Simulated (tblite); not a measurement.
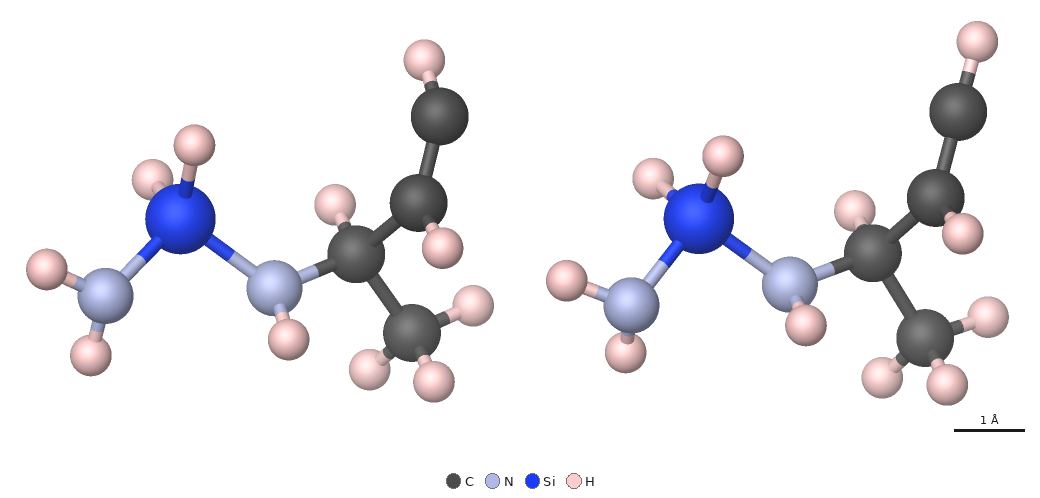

Two geometries of C$_{4}$H$_{11}$N$_{2}$Si (multiplicity 2), drawn at one scale. One is the start of a relaxation, the other its converged end. The picture is a ball-and-stick view, seen at a tilt.

Computed with tblite 0.8.0, GFN2-xTB geometry optimisation, gas phase. 

> Which geometry has the lower energy?

The left one is the relaxed one. The energy falls by 57.6 kJ/mol in 96 geometry steps. The atom that moves furthest after the best rigid fit is an H atom (0.60 Å). Largest moves by element: H 0.60 Å, C 0.28 Å, N 0.17 Å, Si 0.11 Å. Some distances before and after: C–C 1.504 → 1.549 Å, N–Si 1.683 → 1.723 Å, C–H 1.115 → 1.089 Å, C–N 1.449 → 1.427 Å. Bond angles that change, for instance: C–C–H 179.1° → 135.3°, Si–N–H 107.0° → 118.1°, N–Si–H 108.2° → 117.6°. Cost: 0.53 s on 1 thread of Arm Neoverse V2, on a shared host.
